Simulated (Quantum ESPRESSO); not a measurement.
# Bands of BiTeBr along high-symmetry lines

A single layer of BiTeBr with a hexagonal cell, 3.6 Å from its lowest to its highest nuclei; a = 4.349 Å in the plane. The bands below were calculated in Quantum ESPRESSO with the PBE functional (a plane-wave cutoff of 1197 eV). Dots are the computed points. Zero is the top of the valence band.

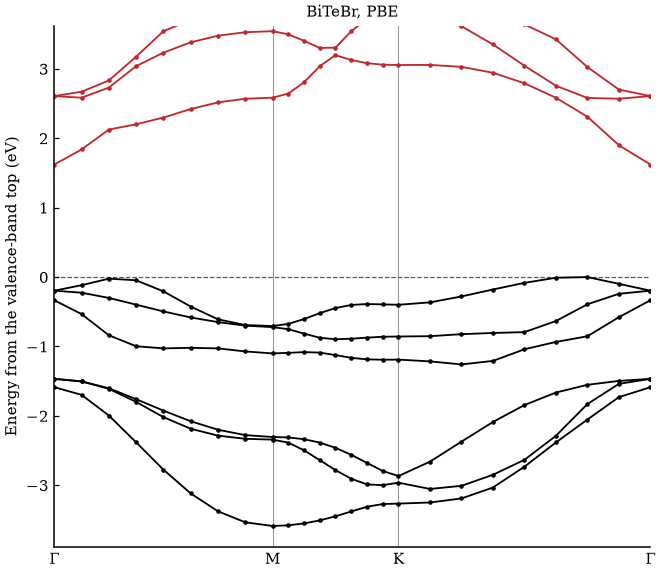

**Where on the path is the highest filled state?** Between Γ and K (about 25 % of the way from Γ).

**Where does the lowest empty state lie?** At Γ.

**Is the gap on this path direct, and how large is it?** Indirect, 1.62 eV; the smallest vertical gap is 1.82 eV.

PBE as a rule gives too small a gap, so the measured one is probably larger. Spin–orbit coupling is left out.

Measured cost of this study's runs, whether or not they are used above (Quantum ESPRESSO's pw.x, PBE, BiTeBr, 3 atoms, cutoff 88 Ry), all on 8 MPI ranks of Arm Neoverse V2, shared host:

| run | k-mesh | wall time |
| --- | --- | --- |
| SCF | 9×9×1 | 39 s |
| bands at fixed density | – | 17 s |

Each time is that of one step. Some steps read the files of earlier runs, which need not all be listed here.

[This study's Quantum ESPRESSO runs used version 7.5.]
